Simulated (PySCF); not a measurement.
# C2H7AlF2O: NMR shifts at several levels of theory, part 2 of 2

PySCF 2.14.0. Atoms count from 0. Earlier steps stand in the parts before.

## (9) NMR shieldings: KT2/pcSseg-1

Job settings and geometry (Å):

```
{"job": {"kind": "nmr", "xc": "KT2", "basis": "pcSseg-1", "pop": false}, "charge": 0, "multiplicity": 1}
F     -1.580942    -1.206236    -1.266095
C     -1.200534    -0.821512    -0.034197
O     -0.069175     0.014244    -0.137139
Al     1.680637    -0.518166     0.795904
C     -0.299336     1.284343    -0.704051
F     -0.999410     2.042120     0.162824
H     -0.885996    -1.690469     0.560645
H     -2.019315    -0.264413     0.446672
H      1.181530    -0.503533     2.316771
H      1.857629    -1.953800     0.112729
H      2.525715     0.725986     0.246914
H      0.694327     1.716791    -0.880794
H     -0.879647     1.158014    -1.630574
```

Level: GIAO KT2/pcSseg-1 NMR shielding, non-relativistic, gas phase.

Log:

```text
coarse grid: 11400 points
cycle   1  E = -604.6346811795  dE =  5.458e-01  |g| = 9.359e-01  |ddm| = 2.922e+00
cycle   2  E = -604.3605974344  dE =  2.741e-01  |g| = 1.618e+00  |ddm| = 1.376e+00
cycle   3  E = -604.7716280515  dE = -4.110e-01  |g| = 9.774e-02  |ddm| = 9.377e-01
cycle   4  E = -604.7730690000  dE = -1.441e-03  |g| = 6.301e-02  |ddm| = 1.070e-01
cycle   5  E = -604.7737124027  dE = -6.434e-04  |g| = 1.325e-02  |ddm| = 4.178e-02
cycle   6  E = -604.7737477633  dE = -3.536e-05  |g| = 1.342e-03  |ddm| = 1.041e-02
cycle   7  E = -604.7737481121  dE = -3.488e-07  |g| = 3.095e-04  |ddm| = 1.233e-03
final grid: 106328 points
cycle   8  E = -604.9225758664  dE = -1.135e-04  |g| = 3.937e-02  |ddm| = 3.970e-02
cycle   9  E = -604.9219082397  dE =  6.676e-04  |g| = 7.541e-02  |ddm| = 5.775e-02
cycle  10  E = -604.9228007701  dE = -8.925e-04  |g| = 5.803e-03  |ddm| = 4.120e-02
cycle  11  E = -604.9228060590  dE = -5.289e-06  |g| = 1.861e-03  |ddm| = 4.185e-03
cycle  12  E = -604.9228065969  dE = -5.379e-07  |g| = 2.010e-04  |ddm| = 9.446e-04
cycle  13  E = -604.9228066052  dE = -8.276e-09  |g| = 5.540e-05  |ddm| = 2.130e-04
cycle  14  E = -604.9228066058  dE = -6.482e-10  |g| = 9.122e-06  |ddm| = 4.746e-05
converged SCF energy = -604.9228066058

GIAO shielding tensors (ppm)
atom      isotropic    diamagn.    paramagn.     s11        s22        s33       span
  0 F      345.117     472.323    -127.205    232.900    348.248    454.205    221.305
  1 C       83.192     242.740    -159.548     57.729     79.493    112.352     54.623
  2 O      203.274     401.906    -198.632    158.373    198.466    252.981     94.608
  3 Al     387.688     797.697    -410.009    350.956    373.966    438.142     87.186
  4 C       81.614     242.331    -160.717     56.014     79.799    109.029     53.015
  5 F      344.390     473.119    -128.729    230.816    345.851    456.503    225.686
  6 H       25.418      28.954      -3.536     20.916     26.586     28.751      7.836
  7 H       25.448      28.665      -3.217     21.399     26.336     28.608      7.210
  8 H       26.522      29.485      -2.963     23.476     25.769     30.321      6.845
  9 H       26.475      29.532      -3.056     23.277     25.970     30.180      6.903
 10 H       26.688      29.799      -3.110     23.637     26.399     30.030      6.393
 11 H       25.162      29.092      -3.930     21.151     25.703     28.634      7.483
 12 H       25.398      28.409      -3.011     21.127     26.330     28.737      7.610
```

It took 13 s on 1 thread of Intel Xeon 6975P-C, shared host; peak memory 0.78 GiB.

Key values: δ C1 100.8, F0 -206.2, O2 127.4, Al3 110.0, H6 5.82, H8 4.62 ppm (means over like atoms).

## (10) Shielding tensors: KT3/pcSseg-1

Settings changed since step 9:

```diff
@@ -1,2 +1,2 @@
-{"job": {"kind": "nmr", "xc": "KT2", "basis": "pcSseg-1", "pop": false}, "charge": 0, "multiplicity": 1}
+{"job": {"kind": "nmr", "xc": "KT3", "basis": "pcSseg-1", "pop": false}, "charge": 0, "multiplicity": 1}
 F     -1.580942    -1.206236    -1.266095
```

Level: GIAO KT3/pcSseg-1 NMR shielding, non-relativistic, gas phase.

Log:

```text
coarse grid: 11400 points
cycle   1  E = -604.0503920894  dE =  5.186e-01  |g| = 9.422e-01  |ddm| = 2.947e+00
cycle   2  E = -603.7884072144  dE =  2.620e-01  |g| = 1.596e+00  |ddm| = 1.395e+00
cycle   3  E = -604.1894444058  dE = -4.010e-01  |g| = 1.007e-01  |ddm| = 9.368e-01
cycle   4  E = -604.1910849405  dE = -1.641e-03  |g| = 6.282e-02  |ddm| = 1.113e-01
cycle   5  E = -604.1917449719  dE = -6.600e-04  |g| = 1.296e-02  |ddm| = 4.247e-02
cycle   6  E = -604.1917792067  dE = -3.423e-05  |g| = 1.747e-03  |ddm| = 1.012e-02
cycle   7  E = -604.1917797859  dE = -5.792e-07  |g| = 5.663e-04  |ddm| = 1.824e-03
final grid: 106328 points
cycle   8  E = -604.3261702845  dE = -1.008e-04  |g| = 4.135e-02  |ddm| = 4.326e-02
cycle   9  E = -604.3254313961  dE =  7.389e-04  |g| = 7.890e-02  |ddm| = 6.111e-02
cycle  10  E = -604.3264099347  dE = -9.785e-04  |g| = 5.638e-03  |ddm| = 4.401e-02
cycle  11  E = -604.3264151673  dE = -5.233e-06  |g| = 1.805e-03  |ddm| = 4.753e-03
cycle  12  E = -604.3264156683  dE = -5.010e-07  |g| = 2.061e-04  |ddm| = 9.573e-04
cycle  13  E = -604.3264156768  dE = -8.499e-09  |g| = 6.242e-05  |ddm| = 2.257e-04
cycle  14  E = -604.3264156776  dE = -8.963e-10  |g| = 1.034e-05  |ddm| = 5.138e-05
converged SCF energy = -604.3264156776

GIAO shielding tensors (ppm)
atom      isotropic    diamagn.    paramagn.     s11        s22        s33       span
  0 F      346.152     472.336    -126.184    237.795    353.922    446.739    208.944
  1 C       84.412     242.232    -157.820     58.814     80.523    113.899     55.085
  2 O      205.067     402.335    -197.268    162.684    200.534    251.984     89.300
  3 Al     407.321     797.025    -389.704    377.796    399.170    444.998     67.202
  4 C       83.070     241.883    -158.812     57.323     80.907    110.981     53.658
  5 F      345.596     473.145    -127.548    235.427    352.010    449.352    213.925
  6 H       25.605      29.144      -3.540     21.147     26.740     28.928      7.781
  7 H       25.624      28.823      -3.199     21.592     26.475     28.806      7.214
  8 H       27.034      29.917      -2.883     24.007     26.244     30.851      6.844
  9 H       26.991      29.968      -2.977     23.813     26.442     30.719      6.906
 10 H       27.206      30.234      -3.028     24.140     26.904     30.574      6.434
 11 H       25.353      29.244      -3.892     21.345     25.891     28.821      7.476
 12 H       25.581      28.556      -2.976     21.331     26.488     28.924      7.593
```

Run time: 12 s. Hardware: 1 thread of Intel Xeon 6975P-C, shared host; peak memory 0.77 GiB.

In short: δ C1 98.6, F0 -196.4, O2 124.0, Al3 95.1, H6 5.78, H8 4.24 ppm (means over like atoms).

## (11) NMR shieldings: B97-D/pcSseg-1

Settings changed since step 10:

```diff
@@ -1,2 +1,2 @@
-{"job": {"kind": "nmr", "xc": "KT3", "basis": "pcSseg-1", "pop": false}, "charge": 0, "multiplicity": 1}
+{"job": {"kind": "nmr", "xc": "B97-D", "basis": "pcSseg-1", "pop": false}, "charge": 0, "multiplicity": 1}
 F     -1.580942    -1.206236    -1.266095
```

Method: GIAO B97-D/pcSseg-1 NMR shielding, non-relativistic, gas phase.

Log:

```text
coarse grid: 11400 points
cycle   1  E = -597.3150647942  dE =  4.848e-01  |g| = 8.653e-01  |ddm| = 2.979e+00
cycle   2  E = -597.0940198794  dE =  2.210e-01  |g| = 1.484e+00  |ddm| = 1.227e+00
cycle   3  E = -597.4346222121  dE = -3.406e-01  |g| = 8.989e-02  |ddm| = 8.053e-01
cycle   4  E = -597.4364191225  dE = -1.797e-03  |g| = 3.135e-02  |ddm| = 9.475e-02
cycle   5  E = -597.4365306924  dE = -1.116e-04  |g| = 1.677e-02  |ddm| = 2.458e-02
cycle   6  E = -597.4365805795  dE = -4.989e-05  |g| = 1.745e-03  |ddm| = 1.097e-02
cycle   7  E = -597.4365810724  dE = -4.929e-07  |g| = 2.719e-04  |ddm| = 1.696e-03
final grid: 106328 points
cycle   8  E = -597.4854368211  dE = -1.019e-05  |g| = 2.947e-02  |ddm| = 2.836e-02
cycle   9  E = -597.4851143119  dE =  3.225e-04  |g| = 5.445e-02  |ddm| = 3.992e-02
cycle  10  E = -597.4855516238  dE = -4.373e-04  |g| = 4.490e-03  |ddm| = 2.841e-02
cycle  11  E = -597.4855545666  dE = -2.943e-06  |g| = 1.619e-03  |ddm| = 3.357e-03
cycle  12  E = -597.4855549781  dE = -4.115e-07  |g| = 1.184e-04  |ddm| = 7.938e-04
cycle  13  E = -597.4855549807  dE = -2.646e-09  |g| = 2.902e-05  |ddm| = 1.403e-04
cycle  14  E = -597.4855549809  dE = -2.160e-10  |g| = 6.418e-06  |ddm| = 2.982e-05
converged SCF energy = -597.4855549809

GIAO shielding tensors (ppm)
atom      isotropic    diamagn.    paramagn.     s11        s22        s33       span
  0 F      350.715     471.701    -120.986    244.612    353.756    453.777    209.165
  1 C       78.899     241.683    -162.784     52.907     74.638    109.151     56.243
  2 O      205.674     402.310    -196.636    162.319    201.700    253.001     90.681
  3 Al     400.235     795.502    -395.267    371.740    394.132    434.832     63.092
  4 C       77.500     241.303    -163.803     51.404     75.004    106.094     54.689
  5 F      350.114     472.502    -122.388    242.260    351.668    456.414    214.154
  6 H       25.610      29.005      -3.395     21.157     26.816     28.856      7.699
  7 H       25.632      28.738      -3.106     21.620     26.543     28.733      7.113
  8 H       27.110      29.961      -2.851     24.089     26.305     30.937      6.848
  9 H       27.068      30.008      -2.940     23.879     26.514     30.811      6.932
 10 H       27.266      30.274      -3.007     24.178     26.954     30.668      6.490
 11 H       25.331      29.089      -3.758     21.324     25.933     28.736      7.411
 12 H       25.591      28.469      -2.878     21.369     26.562     28.841      7.472
```

It took 12 s on 1 thread of Intel Xeon 6975P-C, shared host; peak memory 0.78 GiB.

This run: δ C1 101.0, F0 -195.6, O2 124.7, Al3 96.6, H6 5.87, H8 4.26 ppm (means over like atoms).

## (12) NMR shieldings: B3LYP/pcSseg-1

Settings changed since step 11:

```diff
@@ -1,2 +1,2 @@
-{"job": {"kind": "nmr", "xc": "B97-D", "basis": "pcSseg-1", "pop": false}, "charge": 0, "multiplicity": 1}
+{"job": {"kind": "nmr", "xc": "B3LYP", "basis": "pcSseg-1", "pop": false}, "charge": 0, "multiplicity": 1}
 F     -1.580942    -1.206236    -1.266095
```

With the program's defaults for keys left out, this is: GIAO B3LYP/pcSseg-1 NMR shielding, non-relativistic, gas phase.

Log:

```text
coarse grid: 11400 points
cycle   1  E = -597.5680590175  dE =  5.146e-01  |g| = 7.931e-01  |ddm| = 2.924e+00
cycle   2  E = -597.4722442109  dE =  9.581e-02  |g| = 1.142e+00  |ddm| = 9.238e-01
cycle   3  E = -597.6698994344  dE = -1.977e-01  |g| = 5.950e-02  |ddm| = 5.489e-01
cycle   4  E = -597.6704850081  dE = -5.856e-04  |g| = 1.703e-02  |ddm| = 4.939e-02
cycle   5  E = -597.6705205166  dE = -3.551e-05  |g| = 8.053e-03  |ddm| = 1.302e-02
cycle   6  E = -597.6705303177  dE = -9.801e-06  |g| = 2.528e-03  |ddm| = 5.036e-03
final grid: 106328 points
cycle   7  E = -597.7294177460  dE = -2.790e-05  |g| = 7.540e-03  |ddm| = 1.490e-02
cycle   8  E = -597.7294077505  dE =  9.996e-06  |g| = 1.113e-02  |ddm| = 9.357e-03
cycle   9  E = -597.7294278887  dE = -2.014e-05  |g| = 9.810e-04  |ddm| = 5.429e-03
cycle  10  E = -597.7294280512  dE = -1.624e-07  |g| = 2.065e-04  |ddm| = 6.311e-04
cycle  11  E = -597.7294280562  dE = -5.044e-09  |g| = 1.145e-04  |ddm| = 1.672e-04
cycle  12  E = -597.7294280585  dE = -2.261e-09  |g| = 9.416e-06  |ddm| = 6.960e-05
cycle  13  E = -597.7294280585  dE = -1.182e-11  |g| = 1.690e-06  |ddm| = 8.152e-06
converged SCF energy = -597.7294280585

GIAO shielding tensors (ppm)
atom      isotropic    diamagn.    paramagn.     s11        s22        s33       span
  0 F      359.659     471.932    -112.274    250.637    364.303    464.036    213.398
  1 C       78.924     240.589    -161.665     54.946     73.484    108.344     53.398
  2 O      209.175     402.617    -193.442    163.287    203.821    260.417     97.130
  3 Al     387.136     794.662    -407.526    358.619    381.074    421.714     63.095
  4 C       77.470     240.202    -162.732     53.474     73.682    105.254     51.780
  5 F      358.909     472.707    -113.798    247.855    362.125    466.747    218.893
  6 H       25.678      28.795      -3.117     21.204     26.784     29.046      7.842
  7 H       25.733      28.579      -2.847     21.727     26.594     28.877      7.150
  8 H       27.061      29.764      -2.702     24.018     26.207     30.959      6.941
  9 H       27.014      29.812      -2.798     23.800     26.409     30.832      7.032
 10 H       27.222      30.077      -2.855     24.115     26.870     30.681      6.566
 11 H       25.408      28.866      -3.459     21.363     25.939     28.922      7.558
 12 H       25.699      28.320      -2.621     21.477     26.634     28.985      7.509
```

Run time: 8.9 s. Hardware: 1 thread of Intel Xeon 6975P-C, shared host; peak memory 0.77 GiB.

In short: δ C1 101.0, F0 -187.3, O2 124.9, Al3 97.7, H6 5.75, H8 4.28 ppm (means over like atoms).

## (13) Comparing the runs: NMR shifts

Shifts (ppm), means over like atoms, with basis size and wall time:

```tsv
run	C1	H6	H8	F0	O2	Al3	functions	time
HF/pcSseg-1	88.2	5.45	3.96	-148.2	85.1	72.6	144	4.4 s
LDA/pcSseg-1	107.0	5.96	4.94	-212.1	140.8	129.2	144	10 s
PBE/pcSseg-1	103.2	5.87	4.58	-203.0	132.3	109.2	144	12 s
BLYP/pcSseg-1	103.9	5.89	4.40	-200.6	136.7	105.3	144	12 s
BP86/pcSseg-1	103.5	5.88	4.56	-203.9	129.9	107.7	144	12 s
OPBE/pcSseg-1	98.7	5.81	4.40	-195.4	119.9	94.6	144	12 s
KT2/pcSseg-1	100.8	5.82	4.62	-206.2	127.4	110.0	144	13 s
KT3/pcSseg-1	98.6	5.78	4.24	-196.4	124.0	95.1	144	12 s
B97-D/pcSseg-1	101.0	5.87	4.26	-195.6	124.7	96.6	144	12 s
B3LYP/pcSseg-1	101.0	5.75	4.28	-187.3	124.9	97.7	144	8.9 s
```

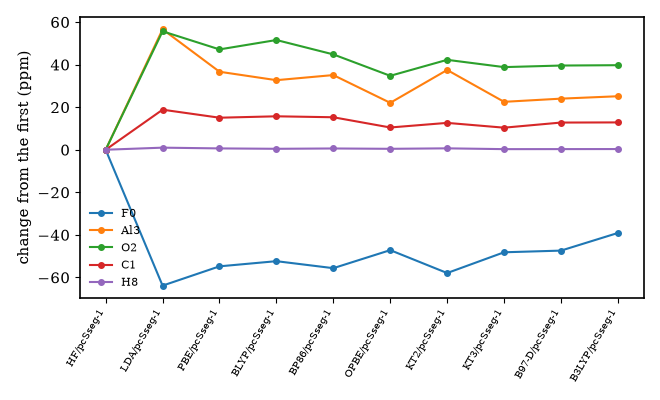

How five of the tabulated atoms move from run to run.

## (14) What came out

What follows sums up all 2 parts.

```
                                                               quantity                 value
                                                            point group                    C1
                                   rotational constants (main isotopes)  2.87, 2.12, 1.37 GHz
  ¹³C shifts against TMS (HF/pcSseg-1, means over atoms taken as alike)              88.2 ppm
   ¹H shifts against TMS (HF/pcSseg-1, means over atoms taken as alike)        5.45, 3.96 ppm
¹⁹F shifts against CFCl3 (HF/pcSseg-1, means over atoms taken as alike)            -148.2 ppm
                                   ¹⁷O shifts against H2O (HF/pcSseg-1)              85.1 ppm
                                ²⁷Al shifts against AlH4- (HF/pcSseg-1)              72.6 ppm
                         range of the shift of F0 (with its like atoms)  -212.1 to -148.2 ppm
```

Single values in the summary come from the first sound run of each kind (HF/pcSseg-1), which need not be the best level. The start of the PBE0/def2-SVP relaxation was shaken at random by about 0.01 Å, so part of the energy gained, and of the first lengths quoted, undoes that. Over 14 steps the energy fell by 0.208 eV; of the close pairs, O2–Al3 changed most, 1.959 to 2.053 Å. No frequency check was run at this level, so the end point may be a saddle. The most deshielded hydrogen is H6, H7, H11, H12 (mean) (hydrogen on an sp3 CH2 bonded to F and O), at 5.45 ppm: its carbon carries F and O, hence the downfield position. At HF/pcSseg-1: The largest span, 201 ppm, is at F0, F5, where the paramagnetic term is -78 ppm. Across the 10 runs the shift of F0 (with its like atoms) moves most, between -212.1 (LDA/pcSseg-1) and -148.2 ppm (HF/pcSseg-1).
